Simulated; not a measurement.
# BH2OP: ladder of methods at one geometry, by script

A script is to give a ladder of methods at one geometry; the system is BH2OP. SMILES: B1OP1.

All numbers are computed with an electronic-structure code through its Python package. The levels of theory stand in the script.

### Step 1. The system

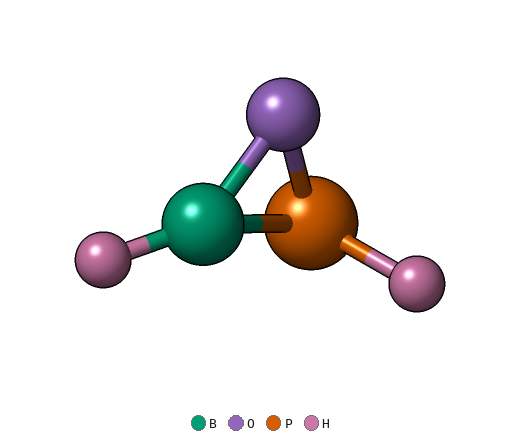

The structure that the script starts from, seen from a chosen angle (boron teal, oxygen purple, phosphorus orange, hydrogen pink).

The script holds or builds the structure itself.

### Step 2. The code

methods_bh2op.py reads:

```python
"""BH2OP at several levels of theory."""

from pathlib import Path

import dft as az
import numpy as np

BASIS = "cc-pVDZ"

geometry_ang = [
    ("B", [-0.2964, -0.8004, -0.1193]),
    ("O", [-0.7485, 0.3153, 0.7815]),
    ("P", [0.2311, 1.1382, -0.308]),
    ("H", [-0.609, -1.6165, -0.8561]),
    ("H", [1.4727, 0.8898, 0.4605]),
]
geometry = az.Crystal.molecule()
for symbol, xyz in geometry_ang:
    geometry = geometry.atom(symbol, xyz)

setup = geometry.calculation().basis(gaussian=BASIS)

print("functional    E (Ha)        dipole (D)   HOMO (eV)  LUMO (eV)")
for name in ["pbe0", "b3lyp", "lda", "cam_b3lyp", "lc_wpbe", "hf"]:
    r = setup.functional(name).forces().orbitals().run(runs_dir="runs").report
    lines = Path(r["orbitals_path"]).read_text().splitlines()
    field_of = lambda key: [line.split("=")[1].strip() for line in lines if line.startswith(key)]
    orbitals = [(27.211386 * float(e), s, float(n)) for e, s, n in zip(field_of("Ene="), field_of("Spin="), field_of("Occup="))]
    homo = max(e for e, _, n in orbitals if n > 0.5)
    lumo = min(e for e, _, n in orbitals if n < 0.5)
    dipole = 4.803205 * np.linalg.norm(r["charge_distribution"]["dipole_moment_e_ang"])
    print(f"{name:10s} {r['free_energy_ev'] / 27.211386246:14.6f} {dipole:9.3f} {homo:11.3f} {lumo:10.3f}")
```

### Step 3. What the engine is handed

The package turns the script's settings into the engine's input (first run):

```yaml
crystal:
  periodic: [false, false, false]
  atoms:
    - { symbol: B, position_ang: [-0.2964, -0.8004, -0.1193] }
    - { symbol: O, position_ang: [-0.7485, 0.3153, 0.7815] }
    - { symbol: P, position_ang: [0.2311, 1.1382, -0.308] }
    - { symbol: H, position_ang: [-0.609, -1.6165, -0.8561] }
    - { symbol: H, position_ang: [1.4727, 0.8898, 0.4605] }
basis:
  gaussian:
    orbitals: cc-pVDZ
hamiltonian:
  xc: pbe0
output:
  orbitals: {}
  forces: true
```

### Step 4. Running it

Launch:

```console
$ python methods_bh2op.py
```

Log:

```text
functional    E (Ha)        dipole (D)   HOMO (eV)  LUMO (eV)
pbe0          -442.328102     1.849      -6.753     -2.304
b3lyp         -442.595716     1.750      -6.497     -2.490
lda           -440.481734     1.617      -5.749     -3.491
cam_b3lyp     -442.532525     1.835      -7.972     -1.067
lc_wpbe       -442.392030     1.952      -9.334      0.146
hf            -441.386021     2.355      -9.133      1.353
```

Wall time 7.5 s (1 thread of Arm Neoverse V1, shared host); peak memory 0.18 GiB.

### Step 5. Inputs of later runs

The engine's inputs for some of the other runs:

Run 4, against run 1:

```diff
@@ -13 +13 @@
-  xc: pbe0
+  xc: cam_b3lyp
```

Run 5, against run 1:

```diff
@@ -13 +13 @@
-  xc: pbe0
+  xc: lc_wpbe
```

Run 6, against run 1:

```diff
@@ -13 +13 @@
-  xc: pbe0
+  xc: hf
```

### Step 6. Run by run

From the records of these 6 runs:

```tsv
run	functional	energy (eV)	SCF cycles	CPU time (s)
1	pbe0	-12036.3608	17	1.4
2	b3lyp	-12043.6430	15	1.3
3	lda	-11986.1186	17	0.67
4	cam_b3lyp	-12041.9235	18	1.7
5	lc_wpbe	-12038.1004	18	1.5
6	hf	-12010.7255	11	0.51
```

Totals hang on method, basis and potentials, so only like runs compare.

The fields below are those of run 1.

### Step 7. Pictures from the orbitals

Orbitals, density, ELF and potential are computed afterwards from the orbital file.

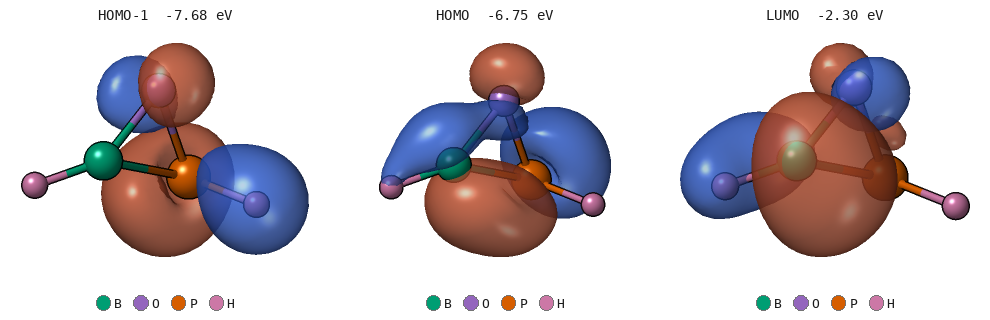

PBE0/cc-pVDZ orbitals near the gap, drawn at the value that encloses 70 % of each; the two colours are the two signs.

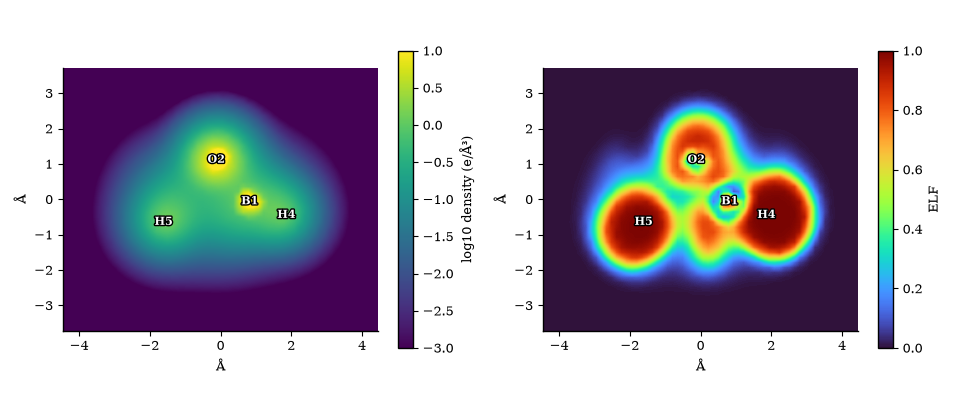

Density (left) and ELF (right) in a plane through or near 4 of the atoms.

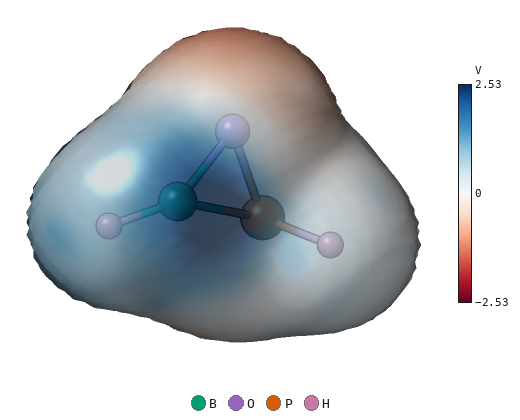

The potential that a unit positive charge feels on the 0.002 e/bohr³ surface, from -1.12 V near O2 to 2.53 V near B1.

### Step 8. Summary of results

| quantity | value |
| --- | --- |
| runs compared | 6 |
| HOMO-LUMO gap of the mean field (PBE0/cc-pVDZ) | 4.45 eV |

In words: All 6 runs converged, in 11 to 18 cycles. The geometry is a force-field or estimated start, not a minimum of this method, and the basis set is short of its limit. A lower total doesn't mark the better method: functionals have no common bound, and MP2 and coupled cluster aren't variational. b3lyp holds the VWN-RPA fit, as in Gaussian; the form of ORCA and Turbomole is b3lyp5. Levels such as HOMO and LUMO are orbital energies: with these approximate functionals they aren't the ionisation energy and electron affinity, and their gap isn't the fundamental gap. For Al to Cl the sets with a tight d function, cc-pV(X+d)Z, are usual.
